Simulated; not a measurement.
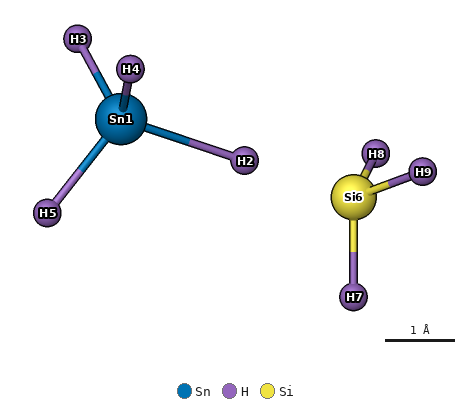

Figure 1. The structure as given in the input (ball-and-stick view, seen at a tilt; atoms are numbered from 1 in the order of the input). Sticks mark near contacts.

# Geometry relaxation of SnSiH₇

SnSiH₇, multiplicity 2, computed with UHF/def2-SVP.

The input holds or restrains some coordinates. It belongs to a series of runs on one base structure; here: pulled along the bonds that form and break, towards end A. Figures and captions count atoms from 1; the log counts them from 0 in places.

### Input file
```yaml
crystal:
  periodic: [false, false, false]
  atoms:
    - { symbol: Sn, position_ang: [0.0, 0.0, 0.0] }
    - { symbol: H, position_ang: [0.0, 0.0, 1.99] }
    - { symbol: H, position_ang: [1.6408, 0.0, -0.5794] }
    - { symbol: H, position_ang: [-0.8195, 1.4198, -0.5794] }
    - { symbol: H, position_ang: [-0.8195, -1.4198, -0.5794] }
    - { symbol: Si, position_ang: [0.0, 0.0, 3.75] }
    - { symbol: H, position_ang: [-0.7436, -1.1581, 4.2374] }
    - { symbol: H, position_ang: [1.3747, -0.0649, 4.2374] }
    - { symbol: H, position_ang: [-0.6311, 1.223, 4.2374] }
magnetization:
  spin_polarized: true
  initial_magnetization: 1
basis:
  gaussian: { orbitals: def2-SVP }
hamiltonian:
  xc: hf
relax:
  f_tol: 0.15
  max_steps: 25
  restrain:
    - { distance: [1, 5], at: 2.66, k: 30.0 }
    - { distance: [0, 1], at: 1.74, k: 30.0 }
```

Run as:
```bash
dft run input.yaml --threads 2 --pin off --max-ram 3072MiB --backend cpu --events-out ev --progress --plain --runs-dir out
```

### The program's output
```
The last accepted step is kept in [file] (removed where the run ends without a failure and the disk answers)
Engine: dft, x86_64-unknown-linux-gnu
Functional definition: HF
  exchange = exact_x
  correlation = 0
937 factors; integrals over basis functions are off by at most 4.2e-4 eV
mean field evaluation 1: about -13771.9429 eV, gradient 9.2e0 eV
mean field evaluation 2: about -13771.9458 eV, gradient 9.2e0 eV
mean field evaluation 4: about -13773.0424 eV, gradient 1.0e0 eV
mean field evaluation 8: about -13773.0602 eV, gradient 5.7e-2 eV
mean field -13773.06030416 eV, -506.1506304623 hartree, gradient 1.2e-5 eV, S^2 0.774783; 0 other end points of the search recorded, 0 dependent functions left out
the calculation of the forces begins
reference -13773.06030416 eV, -506.1506304623 hartree; 22, 21 occupied and 57, 58 virtual orbitals, 937 factors
relax step   1: F+E_penalty+E_count = -13773.06030416 eV  Δ(F+E_penalty+E_count) = +0.000e0 eV  max|allowed force component| = 1.576e0 eV/Å  E_restraint = 13.08750000 eV  max|allowed force component, restraints' pulls added| = 3.292e1 eV/Å  Δτ_max = 0.0000 Å  (34 SCF iters, accepted)
  distance H 1 - Si 5 = 1.7600 Å
  distance Sn 0 - H 1 = 1.9900 Å
these checks for a lower state are left out or cut short: starts, cluster_reference, orbital_swaps, neighbouring_geometries, increment
937 factors; integrals over basis functions are off by at most 3.4e-4 eV
mean field evaluation 16: about -13772.8776 eV, gradient 3.9e-2 eV
mean field -13772.87767593 eV, -506.1439189987 hartree, gradient 2.4e-5 eV, S^2 0.770624; 0 other end points of the search recorded, 0 dependent functions left out
the calculation of the forces begins
reference -13772.87767593 eV, -506.1439189987 hartree; 22, 21 occupied and 57, 58 virtual orbitals, 937 factors
relax step   2: F+E_penalty+E_count = -13772.87767593 eV  Δ(F+E_penalty+E_count) = +1.826e-1 eV  max|allowed force component| = 8.931e-1 eV/Å  E_restraint = 4.51839808 eV  max|allowed force component, restraints' pulls added| = 1.844e1 eV/Å  Δτ_max = 0.1928 Å  (31 SCF iters, accepted)
  distance H 1 - Si 5 = 2.1139 Å
  distance Sn 0 - H 1 = 1.7951 Å
these checks for a lower state are left out or cut short: starts, cluster_reference, orbital_swaps, neighbouring_geometries, increment
937 factors; integrals over basis functions are off by at most 4.1e-4 eV
mean field -13772.92360233 eV, -506.1456067627 hartree, gradient 2.5e-5 eV, S^2 0.763741; 0 other end points of the search recorded, 0 dependent functions left out
the calculation of the forces begins
reference -13772.92360233 eV, -506.1456067627 hartree; 22, 21 occupied and 57, 58 virtual orbitals, 937 factors
relax step   3: F+E_penalty+E_count = -13772.92360233 eV  Δ(F+E_penalty+E_count) = -4.593e-2 eV  max|allowed force component| = 7.528e-1 eV/Å  E_restraint = 0.53206796 eV  max|allowed force component, restraints' pulls added| = 4.600e0 eV/Å  Δτ_max = 0.1947 Å  (28 SCF iters, accepted)
  distance H 1 - Si 5 = 2.4887 Å
  distance Sn 0 - H 1 = 1.6616 Å
these checks for a lower state are left out or cut short: starts, cluster_reference, orbital_swaps, neighbouring_geometries, increment
937 factors; integrals over basis functions are off by at most 3.8e-4 eV
mean field evaluation 32: about -13773.1686 eV, gradient 1.9e-5 eV
mean field -13773.16856094 eV, -506.1546088257 hartree, gradient 1.9e-5 eV, S^2 0.760836; 0 other end points of the search recorded, 0 dependent functions left out
the calculation of the forces begins
reference -13773.16856094 eV, -506.1546088257 hartree; 22, 21 occupied and 57, 58 virtual orbitals, 937 factors
relax step   4: F+E_penalty+E_count = -13773.16856094 eV  Δ(F+E_penalty+E_count) = -2.450e-1 eV  max|allowed force component| = 6.393e-1 eV/Å  E_restraint = 0.00013283 eV  max|allowed force component, restraints' pulls added| = 5.888e-1 eV/Å  Δτ_max = 0.1937 Å  (30 SCF iters, accepted)
  distance H 1 - Si 5 = 2.6579 Å
  distance Sn 0 - H 1 = 1.7379 Å
these checks for a lower state are left out or cut short: starts, cluster_reference, orbital_swaps, neighbouring_geometries, increment
937 factors; integrals over basis functions are off by at most 3.7e-4 eV
mean field -13773.29953358 eV, -506.1594219812 hartree, gradient 1.7e-5 eV, S^2 0.755640; 0 other end points of the search recorded, 0 dependent functions left out
the calculation of the forces begins
reference -13773.29953358 eV, -506.1594219812 hartree; 22, 21 occupied and 57, 58 virtual orbitals, 937 factors
relax step   5: F+E_penalty+E_count = -13773.29953358 eV  Δ(F+E_penalty+E_count) = -1.310e-1 eV  max|allowed force component| = 9.387e-1 eV/Å  E_restraint = 0.00327711 eV  max|allowed force component, restraints' pulls added| = 5.141e-1 eV/Å  Δτ_max = 0.2000 Å  (29 SCF iters, accepted)
  distance H 1 - Si 5 = 2.6742 Å
  distance Sn 0 - H 1 = 1.7443 Å
these checks for a lower state are left out or cut short: starts, cluster_reference, orbital_swaps, neighbouring_geometries, increment
937 factors; integrals over basis functions are off by at most 3.8e-4 eV
mean field -13773.31407836 eV, -506.1599564921 hartree, gradient 1.5e-5 eV, S^2 0.756227; 0 other end points of the search recorded, 0 dependent functions left out
the calculation of the forces begins
reference -13773.31407836 eV, -506.1599564921 hartree; 22, 21 occupied and 57, 58 virtual orbitals, 937 factors
relax step   6: F+E_penalty+E_count = -13773.31407836 eV  Δ(F+E_penalty+E_count) = -1.454e-2 eV  max|allowed force component| = 5.463e-1 eV/Å  E_restraint = 0.00345884 eV  max|allowed force component, restraints' pulls added| = 9.459e-2 eV/Å  Δτ_max = 0.0548 Å  (26 SCF iters, accepted)
  distance H 1 - Si 5 = 2.6740 Å
  distance Sn 0 - H 1 = 1.7340 Å
```

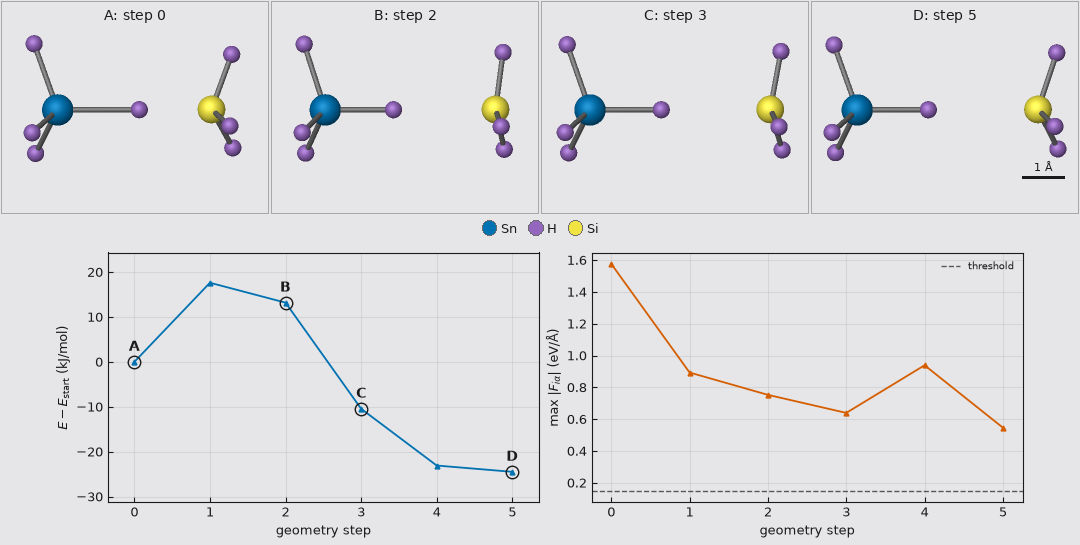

Figure 2. Frames of the restrained relaxation (ball-and-stick view, seen at a tilt) above the curves, on which the letters mark them (the first geometry is step 0 here and step 1 in the log).

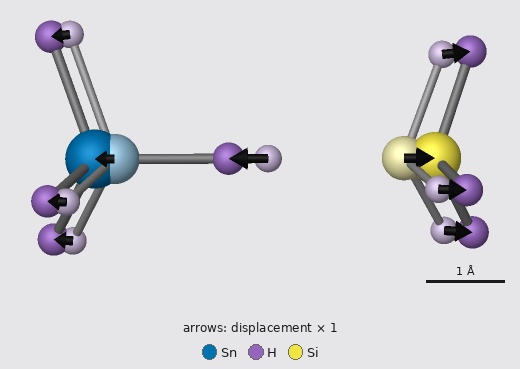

Figure 3. Start (faint) and end (solid) with the displacements as black arrows, at true length (ball-and-stick view, seen at a tilt). The two geometries are laid on each other by the best rigid fit. After 5 geometry steps the energy has fallen by 24.5 kJ/mol. Largest force component: 1.6 eV/Å at the start, 0.55 eV/Å at the end. The atom that moves furthest after the best rigid fit is H2 (0.51 Å). By element the largest moves are H 0.51 Å, Si 0.40 Å, Sn 0.26 Å. Among the contacts that change: Sn1–H2 1.990 → 1.734 Å, Sn1–H3 1.740 → 1.709 Å, Si6–H7 1.460 → 1.485 Å. (Atoms are counted from 1 in the order of the input.)

```
937 factors; integrals over basis functions are off by at most 3.8e-4 eV
mean field -13773.31407836 eV, -506.1599564921 hartree, gradient 1.5e-5 eV, S^2 0.756227; 1 other end points of the search recorded, 0 dependent functions left out
the calculation of the forces begins
reference -13773.31407836 eV, -506.1599564921 hartree; 22, 21 occupied and 57, 58 virtual orbitals, 937 factors
Total energy: -13773.31407836 eV, -506.1599564921 hartree
Atom 0 at     0.000407     0.000003    -0.255255 Å, force     0.000692     0.000001     0.158936 eV/Å
Atom 1 at     0.000218     0.000007     1.478790 Å, force     0.000143     0.000001    -0.546346 eV/Å
Atom 2 at     1.611248     0.000065    -0.824851 Å, force     0.014616     0.000029    -0.005326 eV/Å
Atom 3 at    -0.804997     1.394876    -0.825055 Å, force    -0.007722     0.013551    -0.005679 eV/Å
Atom 4 at    -0.804885    -1.394939    -0.825047 Å, force    -0.007670    -0.013579    -0.005679 eV/Å
Atom 5 at    -0.000063    -0.000006     4.152759 Å, force    -0.000043    -0.000002     0.324469 eV/Å
Atom 6 at    -0.764337    -1.190197     4.604259 Å, force     0.031443     0.049026     0.026557 eV/Å
Atom 7 at     1.412841    -0.066804     4.604165 Å, force    -0.058194     0.002718     0.026516 eV/Å
Atom 8 at    -0.648632     1.256994     4.604236 Å, force     0.026735    -0.051745     0.026552 eV/Å
Dipole moment:     0.000001    -0.000000    -0.067724 e Å
```

### Trajectory as extended XYZ (Å, eV, eV/Å), 6 frames, from step=1 to step=6
```
9
Properties=species:S:1:pos:R:3:forces:R:3 step=1 energy=-13773.06030
Sn    0.0000    0.0000    0.0000    0.0169   0.0000  -1.1232
H     0.0000    0.0000    1.9900   -0.0001   0.0000   1.5762
H     1.6408    0.0000   -0.5794   -0.3206   0.0001   0.0452
H    -0.8195    1.4198   -0.5794    0.1518  -0.2630   0.0393
H    -0.8195   -1.4198   -0.5794    0.1519   0.2629   0.0393
Si    0.0000    0.0000    3.7500   -0.0003  -0.0006  -0.8155
H    -0.7436   -1.1581    4.2374   -0.2526  -0.3932   0.0794
H     1.3747   -0.0649    4.2374    0.4677  -0.0223   0.0796
H    -0.6311    1.2230    4.2374   -0.2147   0.4161   0.0796
9
Properties=species:S:1:pos:R:3:forces:R:3 step=2 energy=-13772.87768
Sn    0.0002    0.0000    0.0021    0.0107   0.0000  -0.4113
H     0.0000    0.0000    1.7972    0.0003   0.0000  -0.4059
H     1.6366    0.0000   -0.5789   -0.3310   0.0001   0.0869
H    -0.8175    1.4164   -0.5789    0.1600  -0.2767   0.0829
H    -0.8175   -1.4164   -0.5789    0.1601   0.2766   0.0829
Si    0.0000    0.0000    3.9111   -0.0003  -0.0004  -0.8379
H    -0.7531   -1.1729    4.2468   -0.4828  -0.7518   0.4674
H     1.3923   -0.0657    4.2468    0.8931  -0.0424   0.4675
H    -0.6392    1.2386    4.2468   -0.4100   0.7945   0.4675
9
Properties=species:S:1:pos:R:3:forces:R:3 step=3 energy=-13772.92360
Sn    0.0003    0.0000   -0.0592    0.0055   0.0000  -0.7528
H     0.0000    0.0000    1.6024    0.0003   0.0000   0.5738
H     1.6299    0.0000   -0.5777   -0.0463   0.0000  -0.1422
H    -0.8142    1.4107   -0.5779    0.0203  -0.0343  -0.1445
H    -0.8142   -1.4107   -0.5779    0.0203   0.0342  -0.1445
Si    0.0000    0.0000    4.0912    0.0000   0.0000  -0.5379
H    -0.7707   -1.2003    4.2710   -0.3742  -0.5827   0.3827
H     1.4248   -0.0673    4.2710    0.6919  -0.0328   0.3827
H    -0.6541    1.2676    4.2710   -0.3177   0.6156   0.3827
9
Properties=species:S:1:pos:R:3:forces:R:3 step=4 energy=-13773.16856
Sn    0.0004    0.0000   -0.1880   -0.0026   0.0000   0.2373
H     0.0003    0.0000    1.5499   -0.0002   0.0000  -0.5888
H     1.6179    0.0000   -0.7483   -0.0392   0.0000  -0.0236
H    -0.8084    1.4011   -0.7486    0.0210  -0.0372  -0.0223
H    -0.8083   -1.4011   -0.7486    0.0211   0.0371  -0.0223
Si    0.0000    0.0000    4.2078    0.0000   0.0000  -0.6393
H    -0.7833   -1.2199    4.4633    0.0113   0.0177   0.3530
H     1.4481   -0.0684    4.4633   -0.0209   0.0009   0.3530
H    -0.6648    1.2883    4.4633    0.0096  -0.0186   0.3530
9
Properties=species:S:1:pos:R:3:forces:R:3 step=5 energy=-13773.29953
Sn    0.0004    0.0000   -0.2832   -0.0011   0.0000   0.2155
H     0.0002    0.0000    1.4611    0.0001   0.0000  -0.6727
H     1.6127    0.0000   -0.8563   -0.0216   0.0000   0.0229
H    -0.8057    1.3962   -0.8566    0.0113  -0.0195   0.0232
H    -0.8056   -1.3963   -0.8566    0.0113   0.0195   0.0232
Si   -0.0001    0.0000    4.1352   -0.0001   0.0000   0.9387
H    -0.7560   -1.1772    4.6568    0.0516   0.0805  -0.1836
H     1.3974   -0.0661    4.6567   -0.0954   0.0045  -0.1836
H    -0.6416    1.2433    4.6568    0.0439  -0.0850  -0.1836
9
Properties=species:S:1:pos:R:3:forces:R:3 step=6 energy=-13773.31408
Sn    0.0004    0.0000   -0.2553    0.0007   0.0000   0.1589
H     0.0002    0.0000    1.4788    0.0001   0.0000  -0.5463
H     1.6112    0.0001   -0.8249    0.0146   0.0000  -0.0053
H    -0.8050    1.3949   -0.8251   -0.0077   0.0136  -0.0057
H    -0.8049   -1.3949   -0.8250   -0.0077  -0.0136  -0.0057
Si   -0.0001    0.0000    4.1528    0.0000   0.0000   0.3245
H    -0.7643   -1.1902    4.6043    0.0314   0.0490   0.0266
H     1.4128   -0.0668    4.6042   -0.0582   0.0027   0.0265
H    -0.6486    1.2570    4.6042    0.0267  -0.0517   0.0266
```

### Key numbers

| quantity | value |
| --- | --- |
| outcome | converged under the restraints of the input |
| total energy | −13773.3141 eV |
| mean-field energy | −13773.3141 eV |
| ⟨S²⟩ | 0.756 |
| largest force (length of the vector) at the end, held atoms and coordinates included | 0.546 eV/Å |
| hardware | 2 threads of Intel Xeon @ 2.50GHz (Skylake/Cascade Lake), 32 GiB of memory available, shared host |
| wall time | 13 s (CPU time 24 s) |
| peak memory | 0.22 GiB |
